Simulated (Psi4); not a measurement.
## Run report: ZnHClO, single-point calculation

ZnHClO, SMILES [OH][Zn][Cl], computed with MP2/def2-TZVPP, RHF (Psi4 1.11).

The geometry was optimised with SVWN-RPA/6-31G*.

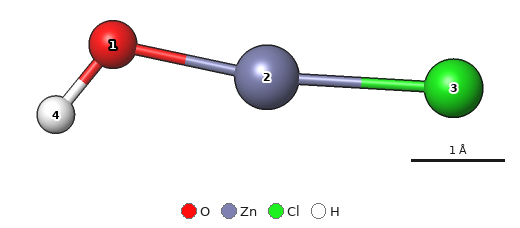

Figure 1. The input geometry (ball-and-stick view, seen on its broad side; atoms are numbered from 1 in the order of the input). Sticks mark near contacts. Bond lengths as drawn: Cl–Zn 2.02 Å, H–O 0.97 Å and O–Zn 1.70 Å.

The input (input.dat)
```
memory 1600 MB

molecule {
  O     -0.643748     0.860674    -0.583263
  Zn     0.425697    -0.189097     0.220425
  Cl     1.891532    -1.204555     1.167616
  H     -1.527369     0.513611    -0.804334
}

set globals {
  basis           def2-TZVPP
  reference       rhf
  num_frozen_docc 11
}

E, wfn = energy('mp2', return_wfn=True)
```

Machine: 1 thread of Intel Xeon (Granite Rapids), 16 GiB of memory available, shared host.

Command:
```bash
psi4 -n 1 input.dat output.dat
```

Log
```
Psi4 1.11 release

    SCF Algorithm Type (re)set to DF.

   => Loading Basis Set <=

    Name: DEF2-TZVPP
    Role: ORBITAL
    Keyword: BASIS

         ---------------------------------------------------------
                                   SCF
                              RHF Reference
                        1 Threads,   1525 MiB Core
         ---------------------------------------------------------

  ==> Geometry <==

    Molecular point group: c1
    Full point group: C1

    Geometry (in Angstrom), charge = 0, multiplicity = 1:

       Center              X                  Y                   Z               Mass
    ------------   -----------------  -----------------  -----------------  -----------------
         O           -1.347135543409     1.205164294796    -0.969644531135    15.994914619570
         ZN          -0.277690543409     0.155393294796    -0.165956531135    63.929142010000
         CL           1.188144456591    -0.860064705204     0.781234468865    34.968852682000
         H           -2.230756543409     0.858101294796    -1.190715531135     1.007825032230

  Running in c1 symmetry.

  Rotational constants: A =     17.75218  B =      0.09452  C =      0.09402 [cm^-1]
  Rotational constants: A = 532196.83495  B =   2833.76012  C =   2818.75126 [MHz]
  Nuclear repulsion =  241.039534175224276

  Charge       = 0
  Multiplicity = 1
  Electrons    = 56
  Nalpha       = 28
  Nbeta        = 28

  ==> Algorithm <==

  SCF Algorithm Type is DF.
  DIIS enabled.
  MOM disabled.
  Fractional occupation disabled.
  Guess Type is SAD.
  Energy threshold   = 1.00e-08
  Density threshold  = 1.00e-08
  Integral threshold = 1.00e-12

  ==> Primary Basis <==

  Basis Set: DEF2-TZVPP
    Blend: DEF2-TZVPP
    Number of shells: 49
    Number of basis functions: 151
    Number of Cartesian functions: 179
    Spherical Harmonics?: true
    Max angular momentum: 4

   => Loading Basis Set <=

    Name: (DEF2-TZVPP AUX)
    Role: JKFIT
    Keyword: DF_BASIS_SCF

  ==> Integral Setup <==

  DFHelper Memory: AOs need 0.086 GiB; user supplied 1.118 GiB.
  SCF_SUBTYPE=INCORE selected. In-core MEM_DF algorithm will be used.
  Using in-core AOs.

  ==> MemDFJK: Density-Fitted J/K Matrices <==

    J tasked:                   Yes
    K tasked:                   Yes
    wK tasked:                   No
    Memory [MiB]:              1144
    Algorithm:                 Core
    Schwarz Cutoff:           1E-12
    Mask sparsity (%):       6.1050
    Fitting Condition:        1E-10

   => Auxiliary Basis Set <=

  Basis Set: (DEF2-TZVPP AUX)
    Blend: DEF2-UNIVERSAL-JKFIT
    Number of shells: 127
    Number of basis functions: 487
    Number of Cartesian functions: 645
    Spherical Harmonics?: true
    Max angular momentum: 6

  Minimum eigenvalue in the overlap matrix is 2.3924152993E-03.
  Reciprocal condition number of the overlap matrix is 4.4837528603E-04.
    Using symmetric orthogonalization.

  ==> Pre-Iterations <==

  SCF Guess: Superposition of Atomic Densities via on-the-fly atomic UHF (no occupation information).

   -------------------------
    Irrep   Nso     Nmo
   -------------------------
     A        151     151
   -------------------------
    Total     151     151
   -------------------------

  ==> Iterations <==

                           Total Energy        Delta E     RMS |[F,P]|

   @DF-RHF iter SAD: -2308.99727344917665   -2.30900e+03   0.00000e+00
   @DF-RHF iter   1: -2310.78635794081310   -1.78908e+00   2.41902e-02 DIIS/ADIIS
   @DF-RHF iter   2: -2270.57047906569505    4.02159e+01   6.01223e-02 DIIS/ADIIS
   @DF-RHF iter   3: -2312.75956254537186   -4.21891e+01   5.36356e-03 DIIS/ADIIS
   @DF-RHF iter   4: -2312.85986466194163   -1.00302e-01   6.74608e-04 DIIS/ADIIS
   @DF-RHF iter   5: -2312.86382527924570   -3.96062e-03   2.49079e-04 DIIS/ADIIS
   @DF-RHF iter   6: -2312.86441109300722   -5.85814e-04   1.09631e-04 DIIS/ADIIS
   @DF-RHF iter   7: -2312.86452913301082   -1.18040e-04   4.84754e-05 DIIS
   @DF-RHF iter   8: -2312.86455486621071   -2.57332e-05   9.07929e-06 DIIS
   @DF-RHF iter   9: -2312.86455716943192   -2.30322e-06   3.21171e-06 DIIS
   @DF-RHF iter  10: -2312.86455738296945   -2.13538e-07   9.01220e-07 DIIS
   @DF-RHF iter  11: -2312.86455740121301   -1.82436e-08   2.64524e-07 DIIS
   @DF-RHF iter  12: -2312.86455740229485   -1.08184e-09   7.91309e-08 DIIS
   @DF-RHF iter  13: -2312.86455740248357   -1.88720e-10   1.82448e-08 DIIS
   @DF-RHF iter  14: -2312.86455740248857   -5.00222e-12   5.45645e-09 DIIS
  Energy and wave function converged.

  ==> Post-Iterations <==

    Orbital Energies [Eh]
    ---------------------

    Doubly Occupied:

       1A   -353.356655     2A   -104.808861     3A    -44.418054
       4A    -38.983998     5A    -38.983704     6A    -38.978421
       7A    -20.534219     8A    -10.538985     9A     -8.005719
      10A     -8.004670    11A     -8.004661    12A     -5.698757
      13A     -3.904433    14A     -3.904260    15A     -3.903712
      16A     -1.291164    17A     -1.073628    18A     -0.857452
      19A     -0.854854    20A     -0.848613    21A     -0.848600
      22A     -0.838060    23A     -0.626466    24A     -0.511994
      25A     -0.494242    26A     -0.485268    27A     -0.455608
      28A     -0.452020

    Virtual:

      29A      0.055478    30A      0.089357    31A      0.091387
      32A      0.145020    33A      0.217037    34A      0.255483
      35A      0.291882    36A      0.294223    37A      0.322063
      38A      0.322889    39A      0.397812    40A      0.436016
      41A      0.456682    42A      0.535241    43A      0.536689
      44A      0.584556    45A      0.617155    46A      0.656661
      47A      0.662864    48A      0.689436    49A      0.709497
      50A      0.745443    51A      0.769042    52A      0.816272
      53A      0.859189    54A      0.868361    55A      0.913625
      56A      0.959065    57A      1.151573    58A      1.272017
      59A      1.364590    60A      1.384275    61A      1.404078
      62A      1.417787    63A      1.461760    64A      1.794547
      65A      1.929049    66A      1.954921    67A      2.063333
      68A      2.064506    69A      2.092490    70A      2.097649
      71A      2.189380    72A      2.228189    73A      2.229721
      74A      2.280822    75A      2.416619    76A      2.416736
      77A      2.423446    78A      2.423446    79A      2.464823
      80A      2.572484    81A      2.579253    82A      2.583527
      83A      2.610113    84A      2.649891    85A      2.719091
      86A      2.743074    87A      2.790822    88A      3.057023
      89A      3.237876    90A      3.377917    91A      3.529483
      92A      3.544994    93A      3.672056    94A      3.833928
      95A      3.936668    96A      4.065609    97A      4.188720
      98A      4.200417    99A      4.223136   100A      4.224561
     101A      4.234199   102A      4.338165   103A      4.358012
     104A      4.513984   105A      4.602612   106A      4.722739
     107A      4.813253   108A      5.223943   109A      5.326590
     110A      5.335257   111A      5.451597   112A      5.471506
     113A      5.686237   114A      5.713307   115A      5.842025
     116A      5.899322   117A      6.126584   118A      6.889546
     119A      6.957543   120A      6.958149   121A      7.080167
     122A      7.103838   123A      7.445663   124A      7.639326
     125A      7.809598   126A      8.676220   127A      8.677692
     128A      8.769948   129A      8.777141   130A      8.850414
     131A     11.507404   132A     11.508577   133A     11.847276
     134A     14.991777   135A     14.991777   136A     14.996926
     137A     14.996951   138A     15.000318   139A     15.000377
     140A     15.009536   141A     15.011176   142A     15.055006
     143A     15.847269   144A     15.847337   145A     15.858052
     146A     15.858500   147A     15.920978   148A     15.943269
     149A     16.108722   150A     25.610057   151A     45.077809

    Final Occupation by Irrep:
              A
    DOCC [    28 ]
    NA   [    28 ]
    NB   [    28 ]

  @DF-RHF Final Energy: -2312.86455740248857

   => Energetics <=

    Nuclear Repulsion Energy =            241.0395341752242757
    One-Electron Energy =               -3704.4740341596798316
    Two-Electron Energy =                1150.5699425819673252
    Total Energy =                      -2312.8645574024885718

Computation Completed

Properties will be evaluated at   0.000000,   0.000000,   0.000000 [a0]

Properties computed using the SCF density matrix

 Multipole Moments:

 ------------------------------------------------------------------------------------
     Multipole            Electronic (a.u.)      Nuclear  (a.u.)        Total (a.u.)
 ------------------------------------------------------------------------------------

 L = 1.  Multiply by 2.5417464519 to convert [e a0] to [Debye]
 Dipole X            :          1.4104478           -2.1544795           -0.7440317
 Dipole Y            :         -1.3490572            1.0206685           -0.3283887
 Dipole Z            :          1.0469642           -1.2199727           -0.1730085
 Magnitude           :                                                    0.8314771

 ------------------------------------------------------------------------------------

	total time  =          2 seconds =       0.03 minutes

  //>>>>>>>>>>>>>>>>>>>>>>>>>>>>>>>>>>>//
  //               DFMP2               //
  //<<<<<<<<<<<<<<<<<<<<<<<<<<<<<<<<<<<//

   => Loading Basis Set <=

    Name: (DEF2-TZVPP AUX)
    Role: RIFIT
    Keyword: DF_BASIS_MP2

	 --------------------------------------------------------
	                          DF-MP2
	      2nd-Order Density-Fitted Moller-Plesset Theory
	              RMP2 Wavefunction,   1 Threads

	 --------------------------------------------------------

   => Auxiliary Basis Set <=

  Basis Set: (DEF2-TZVPP AUX)
    Blend: DEF2-TZVPP-RI
    Number of shells: 108
    Number of basis functions: 448
    Number of Cartesian functions: 610
    Spherical Harmonics?: true
    Max angular momentum: 6

	 --------------------------------------------------------
	                 NBF =   151, NAUX =   448
	 --------------------------------------------------------
	   CLASS    FOCC     OCC    AOCC    AVIR     VIR    FVIR
	   PAIRS      11      28      17     123     123       0
	 --------------------------------------------------------

	-----------------------------------------------------------
	 ==================> DF-MP2 Energies <====================
	-----------------------------------------------------------
	 Reference Energy          =   -2312.8645574024885718 [Eh]
	 Singles Energy            =      -0.0000000000000000 [Eh]
	 Same-Spin Energy          =      -0.3957392749998471 [Eh]
	 Opposite-Spin Energy      =      -0.8731199389367476 [Eh]
	 Correlation Energy        =      -1.2688592139365946 [Eh]
	 Total Energy              =   -2314.1334166164251656 [Eh]
	-----------------------------------------------------------
	 ================> DF-SCS-MP2 Energies <==================
	-----------------------------------------------------------
	 SCS Same-Spin Scale       =       0.3333333333333333 [-]
	 SCS Opposite-Spin Scale   =       1.2000000000000000 [-]
	 SCS Same-Spin Energy      =      -0.1319130916666157 [Eh]
	 SCS Opposite-Spin Energy  =      -1.0477439267240971 [Eh]
	 SCS Correlation Energy    =      -1.1796570183907127 [Eh]
	 SCS Total Energy          =   -2314.0442144208791433 [Eh]
	-----------------------------------------------------------

	total time  =          0 seconds =       0.00 minutes

    Psi4 run time: 0:00:01.69
```

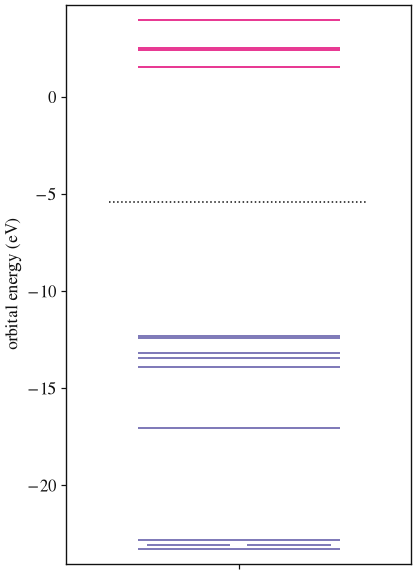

Figure 2. Orbital energies near the frontier (SCF reference); the dotted line parts filled from empty levels, and levels within 0.02 eV of each other stand side by side. Highest filled −12.30 eV, lowest empty 1.51 eV, 13.81 eV apart.

Summary

- outcome: converged
- total energy: −2314.133417 hartree
- SCF energy: −2312.864557 hartree
- MP2 energy: −2314.133417 hartree
- correlation energy: −1.268859 hartree
- basis functions: 151
- HOMO of the SCF reference: −12.30 eV
- LUMO of the SCF reference: 1.51 eV
- wall time: 2.4 s
- peak memory: 0.31 GiB
